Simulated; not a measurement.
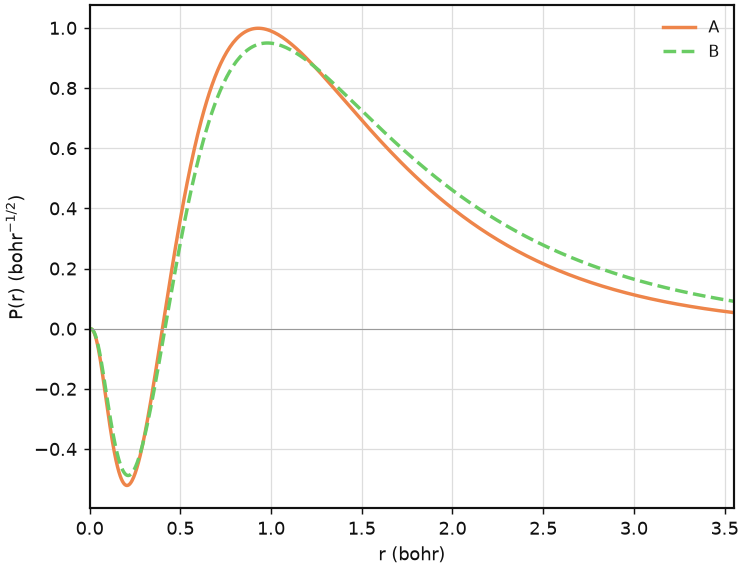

Two nuclei with the same 47 electrons, [Kr] 4d10 5s1 (high spin), were computed: Cd⁺; In²⁺. Level of theory: scalar-relativistic Kohn-Sham, LDA (Slater exchange, VWN5 correlation), spin-polarised, spherical densities, finite nucleus. Computed with the in-house radial solver.

The plot shows P(r) = r R(r) of the 4d down orbital in both runs (large components where relativistic).

Assign A and B.

Answer. A is In²⁺ (⟨r⟩ = 1.16 bohr, eigenvalue −36.6 eV); B is Cd⁺ (⟨r⟩ = 1.27 bohr, eigenvalue −20.6 eV). The larger nuclear charge pulls the orbital in.

Cost: of two timed runs behind this, the shorter needed 4.4 s of wall time and the longer 4.6 s, on one thread (processor not recorded).
